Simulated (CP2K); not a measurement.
Geometry relaxation of GaSb (part 1 of 4)

- system: GaSb (F-43m, 2 atoms in the cell)
- method: DFT, PBE, Gaussian and plane waves, basis DZVP-MOLOPT-SR-GTH, GTH potentials (CP2K 2026.2)

The structure was built on a prototype by a generator. The geometry comes from this level: r2SCAN.

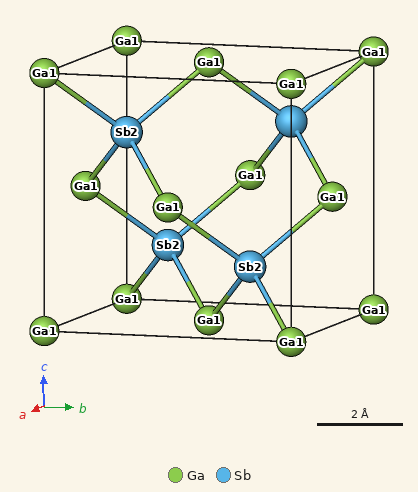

**Figure 1.** The input geometry (ball-and-stick view of the cell 4 times as large as that of the calculation, set on its symmetry axes, seen slightly off an axis; atoms are numbered from 1 in the order of the input).

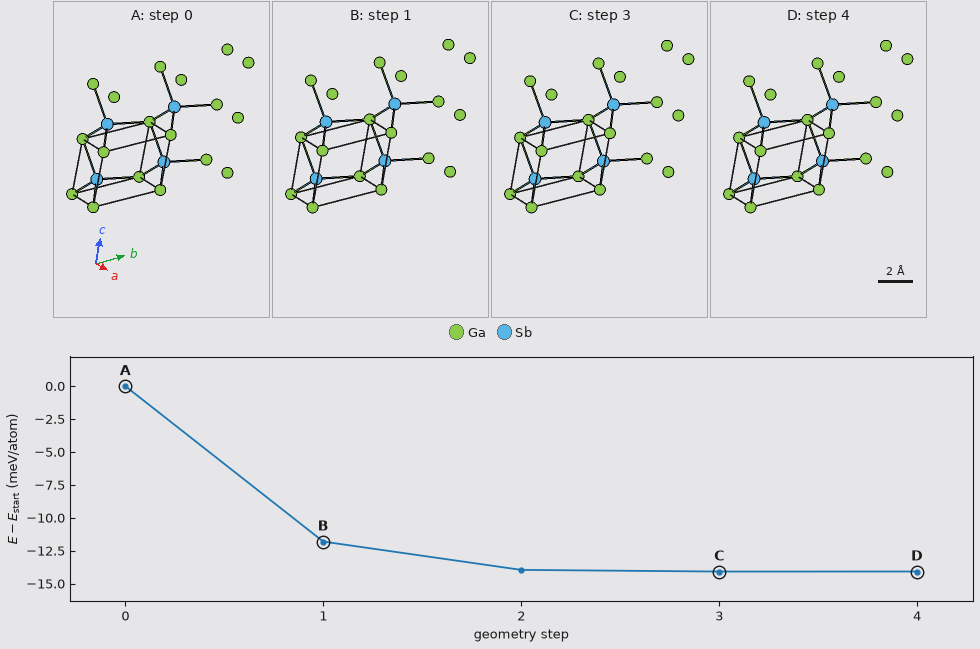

**Figure 2.** Frames of the relaxation (ball-and-stick view of the cell of the calculation, repeated 1 × 2 × 2, seen slightly off an axis) above the curves, on which the letters mark them (steps are counted from 0).

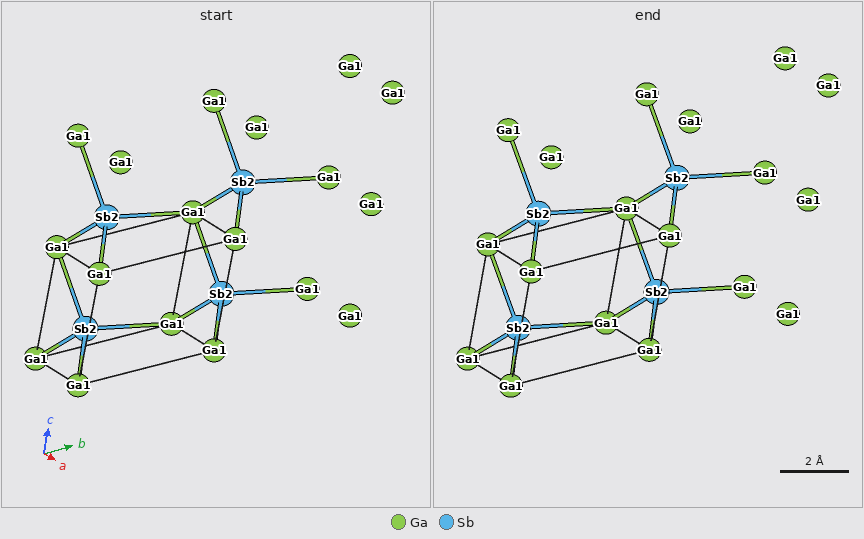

**Figure 3.** Before (left) and after (right) the relaxation, at one scale (ball-and-stick view of the cell of the calculation, repeated 1 × 2 × 2, seen slightly off an axis). No atom moves by more than 0.005 Å relative to the cell. The drawn cell changes as follows: a 4.338 → 4.411 Å (+1.7 %), b = c 4.338 → 4.412 Å (+1.7 %), α 60.0° → 60.8°, β 60.0° → 60.6°, γ 60.0° → 60.6°; the volume changes by +6.6 %. Among the contacts that change: Ga1–Sb2 2.657 → 2.719 Å. The space group (tolerance 0.01 Å) goes from F-43m (No. 216) to Cm (No. 8). The energy falls by 14.1 meV per atom in 4 geometry steps. The largest force component goes from 0.016 to 0.095 eV/Å. (Atoms are counted from 1 in the order of the input.)

The input that produced these results follows, with the program's output.

Input file
```
&GLOBAL
 PROJECT run
 RUN_TYPE CELL_OPT
 PRINT_LEVEL LOW
&END GLOBAL
&MOTION
 &CELL_OPT
  OPTIMIZER BFGS
  KEEP_SPACE_GROUP T
  KEEP_SYMMETRY F
  EXTERNAL_PRESSURE [bar] 0.0
  PRESSURE_TOLERANCE [bar] 300
  MAX_FORCE 3e-4
  MAX_ITER 30
 &END CELL_OPT
 &PRINT
  &CELL
  &END CELL
  &FORCES
  &END FORCES
  &STRESS
  &END STRESS
 &END PRINT
&END MOTION
&FORCE_EVAL
 METHOD QS
 STRESS_TENSOR ANALYTICAL
 &DFT
  BASIS_SET_FILE_NAME BASIS_MOLOPT
  POTENTIAL_FILE_NAME GTH_POTENTIALS
  &QS
   EXTRAPOLATION USE_GUESS
  &END QS
  &MGRID
   CUTOFF 400
   REL_CUTOFF 50
  &END MGRID
  &XC
   &XC_FUNCTIONAL PBE
   &END XC_FUNCTIONAL
  &END XC
  &KPOINTS
   SCHEME MONKHORST-PACK 5 5 5
   SYMMETRY F
   FULL_GRID F
  &END KPOINTS
  &SCF
   ADDED_MOS 8
   EPS_SCF 1e-6
   MAX_SCF 80
   &DIAGONALIZATION
   &END DIAGONALIZATION
   &MIXING
    METHOD BROYDEN_MIXING
    ALPHA 0.3
   &END MIXING
   &SMEAR
    METHOD FERMI_DIRAC
    ELECTRONIC_TEMPERATURE [K] 232
   &END SMEAR
   &PRINT
    &ITERATION_INFO
    &END ITERATION_INFO
   &END PRINT
  &END SCF
 &END DFT
 &SUBSYS
  &CELL
   A 4.33580738 0.00000000 0.00000000
   B 2.16790369 3.75491934 0.00000000
   C 2.16790369 1.25163978 3.54017190
  &END CELL
  &COORD
   SCALED
   Ga -0.00000000 0.00000000 0.00000000
   Sb 0.25000000 0.25000000 0.25000000
  &END COORD
  &KIND Ga
   BASIS_SET DZVP-MOLOPT-SR-GTH
   POTENTIAL GTH-PBE
  &END KIND
  &KIND Sb
   BASIS_SET DZVP-MOLOPT-SR-GTH
   POTENTIAL GTH-PBE
  &END KIND
 &END SUBSYS
 &PRINT
  &STRESS_TENSOR
  &END STRESS_TENSOR
  &FORCES
  &END FORCES
 &END PRINT
&END FORCE_EVAL
```

Command:
```bash
cp2k.psmp -i run.inp
```

Log
```
CP2K| version string:                                       CP2K version 2026.2
 CP2K|            td4 dftd4_v4_2 s_dftd3 mctc-lib tblite sirius libvori libbqb l
 CP2K|            libvdwxc hdf5 trexio greenx
 CP2K| Input file name                                                   run.inp

 GLOBAL| Force Environment number                                              1
 GLOBAL| Cholesky decomposition library                                ScaLAPACK
 GLOBAL| Direct generalized diagonalization requested                          F
 GLOBAL| Matrix multiplication library                                 ScaLAPACK

 GENERATE|  Preliminary Number of Bonds generated:                             0
 GENERATE|  Achieved consistency in connectivity generation.

 *******************************************************************************
 *******************************************************************************
 **                                                                           **
 **     #####                         ##              ##                      **
 **    ##   ##            ##          ##              ##                      **
 **   ##     ##                       ##            ######                    **
 **   ##     ##  ##   ##  ##   #####  ##  ##   ####   ##    #####    #####    **
 **   ##     ##  ##   ##  ##  ##      ## ##   ##      ##   ##   ##  ##   ##   **
 **   ##  ## ##  ##   ##  ##  ##      ####     ###    ##   ######   ######    **
 **    ##  ###   ##   ##  ##  ##      ## ##      ##   ##   ##       ##        **
 **     #######   #####   ##   #####  ##  ##  ####    ##    #####   ##        **
 **           ##                                                    ##        **
 **                                                                           **
 **                                                ... make the atoms dance   **
 **                                                                           **
 **                      J. Chem. Phys. 152, 194103 (2020)                    **
 **                                                                           **
 *******************************************************************************

 TOTAL NUMBERS AND MAXIMUM NUMBERS

  Total number of            - Atomic kinds:                                   2
                             - Atoms:                                          2
                             - Shell sets:                                     2
                             - Shells:                                        12
                             - Primitive Cartesian functions:                 11
                             - Cartesian basis functions:                     44
                             - Spherical basis functions:                     38

  Maximum angular momentum of- Orbital basis functions:                        3
                             - Local part of the GTH pseudopotential:          0
                             - Non-local part of the GTH pseudopotential:      4

 SCF PARAMETERS         Density guess:                                    ATOMIC
                        --------------------------------------------------------
                        max_scf:                                              80
                        max_scf_history:                                       0
                        max_diis:                                              4
                        --------------------------------------------------------
                        eps_scf:                                        1.00E-06
                        eps_scf_history:                                0.00E+00
                        eps_diis:                                       1.00E-01
                        eps_eigval:                                     1.00E-05
                        --------------------------------------------------------
                        level_shift [a.u.]:                             0.000000
                        added MOs                                         8    0
                        --------------------------------------------------------
                        Mixing method:                            BROYDEN_MIXING
                                                charge density mixing in g-space
                        --------------------------------------------------------
                        Smear method:                                FERMI_DIRAC
                        Electronic temperature [K]:                        232.0
                        Electronic temperature [a.u.]:                  7.35E-04
                        Accuracy threshold:                             1.00E-10
                        --------------------------------------------------------
                        No outer SCF

 CELL_OPT| Pressure tolerance [bar]:                                       300.0
 CELL_OPT| Keep volume of cell:                                               NO
 CELL_OPT| Keep angles between the cell vectors:                              NO
 CELL_OPT| Keep cell symmetry:                                                NO
 CELL_OPT| Constraint:                                                      NONE

 BFGS| Use rational function optimization for step estimation:                NO
 BFGS| Use model Hessian for initial guess:                                   NO
 BFGS| Restart Hessian:                                                       NO
 BFGS| Trust radius:                                                       0.472

 -------------------------------------------------------------------------------
 ----                   SPACE GROUP SYMMETRY INFORMATION                    ----
 -------------------------------------------------------------------------------
 SPGR| SPACE GROUP NUMBER:                                                   216
 SPGR| INTERNATIONAL SYMBOL:                                               F-43m
 SPGR| POINT GROUP SYMBOL:                                                  -43m
 SPGR| SCHOENFLIES SYMBOL:                                                  Td^2
 SPGR| NUMBER OF SYMMETRY OPERATIONS:                                         24
 SPGR| NUMBER OF UNIQUE ROTATIONS:                                            24
 SPGR| NUMBER OF REDUCED SYMMETRY OPERATIONS:                                 24
 SPGR| NUMBER OF PARTICLES AND SYMMETRIZED PARTICLES:                  2       2
 SPGR| NUMBER OF ATOMS AND SYMMETRIZED ATOMS:                          2       2
 SPGR| NUMBER OF SHELLS AND SYMMETRIZED SHELLS:                        0       0

 *******************************************************************************
 ***                     STARTING   CELL   OPTIMIZATION                      ***
 ***                                   BFGS                                  ***
 *******************************************************************************

 CELL| Volume [angstrom^3]:                                            57.636147
 CELL| Vector a [angstrom]:       4.336     0.000     0.000   |a| =     4.335807
 CELL| Vector b [angstrom]:       2.168     3.755     0.000   |b| =     4.335807
 CELL| Vector c [angstrom]:       2.168     1.252     3.540   |c| =     4.335807
 CELL| Angle (b,c), alpha [degree]:                                    60.000000
 CELL| Angle (a,c), beta  [degree]:                                    60.000000
 CELL| Angle (a,b), gamma [degree]:                                    60.000000
 CELL| Numerically orthorhombic:                                              NO
 CELL| Periodicity                                                           XYZ

 Extrapolation method: initial_guess

 Number of electrons:                                                         18
 Number of occupied orbitals:                                                  9
 Number of molecular orbitals:                                                17

 Number of orbital functions:                                                 38
 Number of independent orbital functions:                                     38

 SCF WAVEFUNCTION OPTIMIZATION

  ------------------------------------------------------------------------------
     1 NoMix/Diag. 0.30E+00    0.5     1.00119957       -80.2096058286 -8.02E+01
     2 Broy./Diag. 0.30E+00    0.8     0.03627460       -80.1826001089  2.70E-02
     3 Broy./Diag. 0.30E+00    1.0     0.04195570       -80.1255348046  5.71E-02
     4 Broy./Diag. 0.30E+00    1.0     0.02569244       -80.1142223114  1.13E-02
     5 Broy./Diag. 0.30E+00    1.1     0.00159293       -80.1311162715 -1.69E-02
     6 Broy./Diag. 0.30E+00    1.1     0.00105549       -80.1286650280  2.45E-03
     7 Broy./Diag. 0.30E+00    1.0     0.00035817       -80.1278714340  7.94E-04
     8 Broy./Diag. 0.30E+00    0.8     0.00005170       -80.1281924353 -3.21E-04
     9 Broy./Diag. 0.30E+00    1.0     0.00001863       -80.1282939152 -1.01E-04
    10 Broy./Diag. 0.30E+00    0.9     0.00000137       -80.1283108051 -1.69E-05
    11 Broy./Diag. 0.30E+00    0.8     0.00000098       -80.1283128874 -2.08E-06

  *** SCF run converged in    11 steps ***

  Electronic density on regular grids:        -17.9999999676        0.0000000324
  Core density on regular grids:               17.9999999972       -0.0000000028
  Total charge density on r-space grids:        0.0000000297
  Total charge density g-space grids:           0.0000000297

  Overlap energy of the core charge distribution:               0.00000000314187
  Self energy of the core charge distribution:               -109.24708712211485
  Core Hamiltonian energy:                                     31.73812188012875
  Hartree energy:                                               8.98732567303525
  Exchange-correlation energy:                                -11.60664803247003
  Electronic entropic energy:                                  -0.00002528898013
  Fermi energy:                                                 0.14538145439975

  Total energy:                                               -80.12831288736429
  Total energy (extrapolated to T->0):                        -80.12830024287422

 ENERGY| Total FORCE_EVAL ( QS ) energy [hartree]            -80.128312977541384

 FORCES| Atomic forces [hartree/bohr]
 FORCES|   Atom     x               y               z               |f|
 FORCES|      1  3.39686969E-04  1.96131819E-04  1.38701918E-04   4.16044648E-04
 FORCES|      2  2.33830561E-04  1.34982059E-04  9.54478256E-05   2.86368949E-04
 FORCES| Sum     5.73517530E-04  3.31113878E-04  2.34149743E-04
 FORCES| Total atomic force                                       7.02413596E-04
```

Time and hardware: the PBE relaxation behind this (2 atoms in its input) took 69 s of wall time on 2 threads of Intel Xeon 6975P-C (Granite Rapids). The host was shared with other jobs.
